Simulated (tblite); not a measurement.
## Geometry relaxation of C$_{6}$H$_{3}$F$_{3}$

- system: C$_{6}$H$_{3}$F$_{3}$ (1,2,3-trifluorobenzene), SMILES Fc1cccc(F)c1F
- method: GFN2-xTB geometry optimisation, gas phase (tblite 0.8.0)

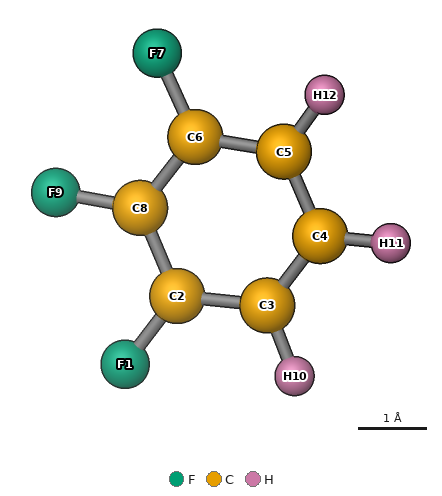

*The input geometry (ball-and-stick view, seen at a tilt; atoms are numbered from 1 in the order of the input).*

Bond lengths as drawn: C–C 1.34 to 1.42 Å, C–F 1.32 to 1.36 Å and C–H 1.08 to 1.12 Å.

Input file:
```
{"job": {"kind": "relax", "xc": "GFN2-xTB", "basis": "xTB"}, "charge": 0, "multiplicity": 1}
F     -2.212800     1.569900     0.042900
C     -1.155000     0.778600    -0.000400
C     -1.223800    -0.623200    -0.049100
C     -0.150400    -1.425400    -0.099200
C      1.089800    -0.866800    -0.017000
C      1.239000     0.509900     0.038100
F      2.463700     1.107700     0.086400
C      0.138600     1.351000     0.078100
F      0.304400     2.657000     0.144500
H     -2.259800    -1.052700    -0.086000
H     -0.200000    -2.521100    -0.143200
H      1.968500    -1.486300    -0.047200
```

The first line tells a small driver script what to run in tblite; the rest is the geometry in Å.

Run on 1 CPU thread, shared host.

Launched with:
```bash
OMP_NUM_THREADS=1 python <driver script> task.json out
```

The program's output:
```
step      E/eV     max force
  0    -776.69582    3.943
  1    -776.82737    1.907
  2    -776.87460    0.375
  3    -776.88532    0.380
  4    -776.89638    0.314
  5    -776.90036    0.153
  6    -776.90244    0.122
  7    -776.90426    0.134
  8    -776.90542    0.092
  9    -776.90581    0.039
 10    -776.90596    0.033
 11    -776.90611    0.051
 12    -776.90622    0.041
 13    -776.90627    0.014
 14    -776.90628    0.009
```

Trajectory as extended XYZ (Å, eV, eV/Å), 9 of the 15 frames kept, from step=0 to step=14:
```
12
Properties=species:S:1:pos:R:3:forces:R:3 step=0 energy=-776.69582
F    -2.2128    1.5699    0.0429   -0.4680  -0.0300  -0.0390
C    -1.1550    0.7786   -0.0004    1.9780  -0.7130   0.2800
C    -1.2238   -0.6232   -0.0491   -3.7490   1.2060  -0.1880
C    -0.1504   -1.4254   -0.0992    0.8740  -1.6100   0.1790
C     1.0898   -0.8668   -0.0170    1.5620   0.5780  -0.1890
C     1.2390    0.5099    0.0381    0.5300   0.2490   0.1390
F     2.4637    1.1077    0.0864   -0.5450  -0.6220  -0.0170
C     0.1386    1.3510    0.0781   -1.1020  -0.8710  -0.2560
F     0.3044    2.6570    0.1445    0.0120   0.7580   0.0450
H    -2.2598   -1.0527   -0.0860    1.0180   0.4040   0.0230
H    -0.2000   -2.5211   -0.1432   -0.3050   0.6360  -0.0100
H     1.9685   -1.4863   -0.0472    0.1960   0.0140   0.0330
12
Properties=species:S:1:pos:R:3:forces:R:3 step=2 energy=-776.87460
F    -2.2162    1.5654    0.0418    0.1410  -0.2740  -0.0370
C    -1.1335    0.7670    0.0058   -0.0060  -0.0900   0.1640
C    -1.2684   -0.6140   -0.0539    0.0980  -0.1260  -0.1210
C    -0.1451   -1.4322   -0.0933   -0.0710   0.3120   0.1920
C     1.1117   -0.8596   -0.0220    0.0170   0.0740  -0.1520
C     1.2464    0.5165    0.0412    0.0170  -0.0650   0.0520
F     2.4543    1.0955    0.0862    0.0560  -0.1850   0.0140
C     0.1304    1.3416    0.0733    0.0030   0.0730  -0.0980
F     0.3025    2.6669    0.1451   -0.1490   0.0220  -0.0030
H    -2.2495   -1.0470   -0.0859   -0.2230   0.0100  -0.0240
H    -0.2074   -2.5141   -0.1438   -0.2360   0.2920  -0.0050
H     1.9772   -1.4875   -0.0464    0.3520  -0.0410   0.0170
12
Properties=species:S:1:pos:R:3:forces:R:3 step=4 energy=-776.89638
F    -2.2104    1.5501    0.0397   -0.1070  -0.0440  -0.0020
C    -1.1310    0.7604    0.0151    0.1510  -0.0520   0.0070
C    -1.2703   -0.6186   -0.0604   -0.2050   0.1640   0.0420
C    -0.1467   -1.4179   -0.0827    0.2200  -0.2230  -0.0130
C     1.1181   -0.8587   -0.0307    0.0730  -0.0070   0.0000
C     1.2471    0.5164    0.0441    0.0570  -0.0780  -0.0310
F     2.4576    1.0838    0.0871    0.1460  -0.0570   0.0180
C     0.1316    1.3434    0.0677   -0.0690  -0.0640   0.0030
F     0.2933    2.6692    0.1449   -0.1190   0.0210  -0.0110
H    -2.2602   -1.0454   -0.0874   -0.0100   0.0420  -0.0290
H    -0.2221   -2.4966   -0.1439   -0.1560   0.1740   0.0180
H     1.9953   -1.4874   -0.0455    0.0190   0.1250  -0.0030
12
Properties=species:S:1:pos:R:3:forces:R:3 step=5 energy=-776.90036
F    -2.2104    1.5445    0.0390   -0.1090  -0.0020   0.0080
C    -1.1287    0.7575    0.0180    0.0600   0.0300  -0.0360
C    -1.2728   -0.6182   -0.0616   -0.0550   0.0440   0.0750
C    -0.1440   -1.4156   -0.0796    0.0530  -0.1300  -0.0600
C     1.1209   -0.8587   -0.0333    0.0750  -0.0480   0.0420
C     1.2484    0.5153    0.0443    0.0600   0.0320  -0.0420
F     2.4612    1.0791    0.0877    0.1190  -0.0390   0.0150
C     0.1320    1.3432    0.0661    0.0070  -0.0840   0.0320
F     0.2881    2.6699    0.1446   -0.1010  -0.0040  -0.0140
H    -2.2641   -1.0442   -0.0885    0.0410   0.0480  -0.0270
H    -0.2295   -2.4890   -0.1436   -0.1140   0.0200   0.0170
H     2.0014   -1.4852   -0.0452   -0.0350   0.1340  -0.0100
12
Properties=species:S:1:pos:R:3:forces:R:3 step=7 energy=-776.90426
F    -2.2146    1.5390    0.0388   -0.0020  -0.0040   0.0110
C    -1.1266    0.7565    0.0187   -0.0640   0.0310  -0.0330
C    -1.2738   -0.6173   -0.0589    0.1160  -0.0450   0.0400
C    -0.1413   -1.4159   -0.0798   -0.0850   0.0640  -0.0370
C     1.1243   -0.8596   -0.0334   -0.0520   0.0190   0.0340
C     1.2530    0.5152    0.0425    0.0240   0.0450  -0.0150
F     2.4700    1.0728    0.0890    0.0400  -0.0300   0.0050
C     0.1338    1.3406    0.0665    0.0440   0.0040   0.0270
F     0.2783    2.6696    0.1436   -0.0500  -0.0230  -0.0120
H    -2.2657   -1.0408   -0.0908    0.0480   0.0300  -0.0130
H    -0.2419   -2.4839   -0.1426   -0.0480  -0.1250   0.0070
H     2.0068   -1.4775   -0.0456    0.0280   0.0330  -0.0130
12
Properties=species:S:1:pos:R:3:forces:R:3 step=9 energy=-776.90581
F    -2.2171    1.5370    0.0394    0.0330  -0.0030   0.0060
C    -1.1270    0.7572    0.0171    0.0030   0.0010   0.0050
C    -1.2712   -0.6169   -0.0557    0.0330  -0.0120  -0.0160
C    -0.1418   -1.4168   -0.0820   -0.0210   0.0030   0.0100
C     1.1237   -0.8589   -0.0316   -0.0230   0.0050  -0.0050
C     1.2562    0.5163    0.0410   -0.0290   0.0130   0.0170
F     2.4761    1.0689    0.0898   -0.0120  -0.0270  -0.0020
C     0.1351    1.3396    0.0681   -0.0030   0.0260  -0.0030
F     0.2717    2.6687    0.1425   -0.0100   0.0220  -0.0050
H    -2.2634   -1.0377   -0.0924    0.0190   0.0070  -0.0020
H    -0.2494   -2.4868   -0.1417   -0.0030  -0.0390   0.0040
H     2.0096   -1.4720   -0.0465    0.0140   0.0050  -0.0090
12
Properties=species:S:1:pos:R:3:forces:R:3 step=10 energy=-776.90596
F    -2.2166    1.5370    0.0396    0.0200   0.0010   0.0050
C    -1.1270    0.7573    0.0170    0.0190  -0.0060   0.0080
C    -1.2704   -0.6170   -0.0557   -0.0010   0.0060  -0.0170
C    -0.1423   -1.4172   -0.0822    0.0090  -0.0300   0.0110
C     1.1230   -0.8587   -0.0314   -0.0020  -0.0030  -0.0070
C     1.2558    0.5167    0.0412   -0.0230  -0.0040   0.0150
F     2.4763    1.0681    0.0898   -0.0150  -0.0240  -0.0010
C     0.1351    1.3401    0.0682   -0.0080   0.0230  -0.0040
F     0.2710    2.6691    0.1423   -0.0080   0.0280  -0.0040
H    -2.2625   -1.0373   -0.0926    0.0080   0.0030  -0.0020
H    -0.2500   -2.4881   -0.1415    0.0010  -0.0070   0.0050
H     2.0099   -1.4714   -0.0468   -0.0020   0.0140  -0.0070
12
Properties=species:S:1:pos:R:3:forces:R:3 step=12 energy=-776.90622
F    -2.2149    1.5368    0.0402   -0.0080   0.0060   0.0030
C    -1.1259    0.7573    0.0172    0.0210  -0.0050   0.0030
C    -1.2689   -0.6170   -0.0566   -0.0240   0.0110  -0.0040
C    -0.1425   -1.4191   -0.0817    0.0230  -0.0340   0.0020
C     1.1219   -0.8586   -0.0316    0.0150  -0.0100  -0.0010
C     1.2541    0.5170    0.0423   -0.0030  -0.0140   0.0010
F     2.4760    1.0652    0.0899   -0.0050  -0.0100   0.0020
C     0.1349    1.3422    0.0682    0.0000   0.0020   0.0000
F     0.2692    2.6714    0.1417   -0.0020   0.0170  -0.0030
H    -2.2609   -1.0364   -0.0931   -0.0100  -0.0020  -0.0040
H    -0.2510   -2.4906   -0.1409    0.0070   0.0200   0.0050
H     2.0105   -1.4694   -0.0477   -0.0130   0.0180  -0.0050
12
Properties=species:S:1:pos:R:3:forces:R:3 step=14 energy=-776.90628
F    -2.2146    1.5367    0.0405   -0.0020   0.0000   0.0020
C    -1.1252    0.7571    0.0174   -0.0030  -0.0020  -0.0010
C    -1.2688   -0.6171   -0.0570   -0.0020   0.0010   0.0020
C    -0.1421   -1.4199   -0.0814   -0.0050   0.0010  -0.0010
C     1.1218   -0.8589   -0.0317    0.0010   0.0010   0.0030
C     1.2536    0.5167    0.0427    0.0010  -0.0020  -0.0020
F     2.4758    1.0638    0.0900    0.0020  -0.0040   0.0020
C     0.1351    1.3429    0.0682    0.0030   0.0000   0.0020
F     0.2684    2.6725    0.1414    0.0020  -0.0010  -0.0030
H    -2.2610   -1.0362   -0.0934   -0.0060  -0.0010  -0.0040
H    -0.2513   -2.4908   -0.1405    0.0080   0.0010   0.0040
H     2.0107   -1.4683   -0.0482    0.0010   0.0040  -0.0040
```

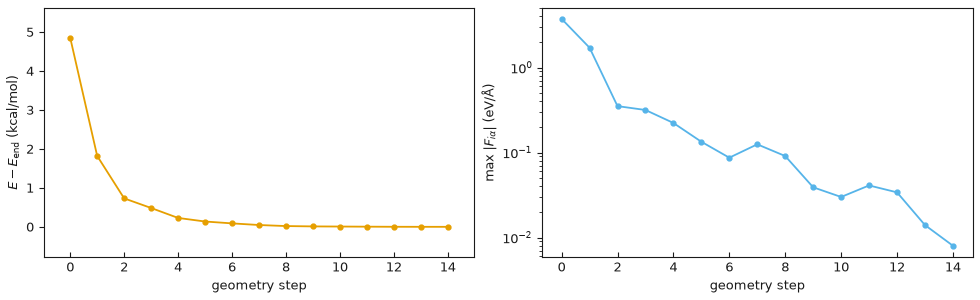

*Progress of the relaxation, step by step (steps are counted from 0).*

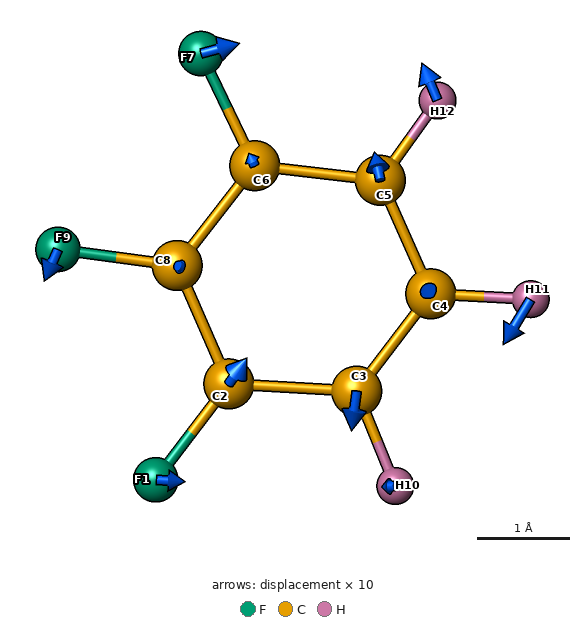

*The starting structure with the displacements as blue arrows, magnified 10 times (ball-and-stick view, seen at a tilt). The two geometries are laid on each other by the best rigid fit.*

The atom that moves furthest after the best rigid fit is H11 (0.060 Å). Largest moves by element: H 0.060 Å, C 0.046 Å, F 0.046 Å. Among the contacts that change: C3–H10 1.122 → 1.078 Å, C3–C4 1.341 → 1.384 Å, C2–C8 1.417 → 1.391 Å, C6–F7 1.364 → 1.340 Å. Among the angles that change: C3–C4–H11 124.2° → 119.7°, C2–C3–C4 124.0° → 119.5°, F1–C2–C3 124.0° → 119.6°. Over 14 geometry steps the energy falls by 4.85 kcal/mol. Largest force component: 3.7 eV/Å at the start, 0.008 eV/Å at the end. (Atoms are counted from 1 in the order of the input.)

Results in brief:

| quantity | value |
| --- | --- |
| outcome | converged |
| total energy | −776.9063 eV |
| peak memory | 0.19 GiB |

Cost: the GFN2-xTB geometry optimisation behind this (12 atoms in its input) took 0.08 s on one thread of Arm Neoverse V1. The machine was shared with other jobs, which can slow a run.
